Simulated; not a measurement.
# HfS₂: electron bands

A single layer of HfS₂ with a hexagonal cell, 2.9 Å from its lowest to its highest nuclei; a = 3.622 Å in the plane. These bands were taken from a PBE calculation by the program (a plane-wave cutoff of 420 eV and 6 × 6 × 1 k-points). Dots are the computed points. Zero is the top of the valence band.

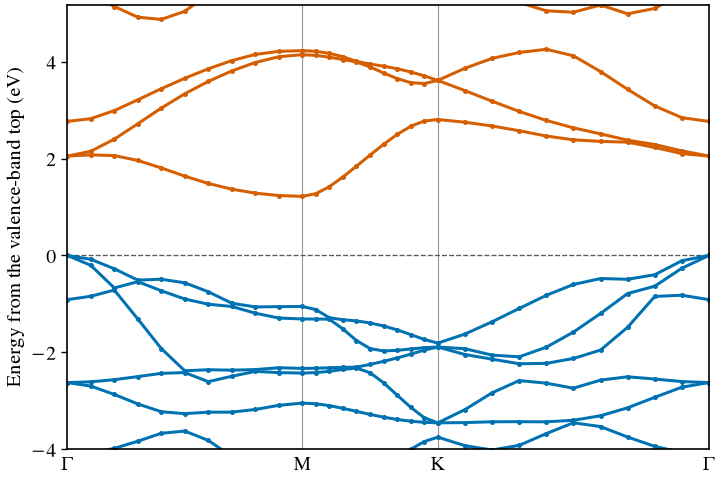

On the lines shown, the highest filled state is at Γ, the lowest empty one at M. That makes an indirect gap of 1.22 eV. Vertical transitions start at 2.05 eV, at Γ. Gaps from PBE tend to fall short of measured ones, often by a third or more. Spin–orbit coupling is left out.

| point | highest filled (eV) | lowest empty (eV) | difference (eV) |
| --- | --- | --- | --- |
| Γ | 0.00 | 2.05 | 2.05 |
| M | −1.05 | 1.22 | 2.27 |
| K | −1.81 | 2.81 | 4.62 |

The run (SCF and bands, PBE, HfS2, 3 atoms, k-mesh 6×6×1, cutoff 420 eV) took 2.2 s on 4 threads of Arm Neoverse V2, shared host.
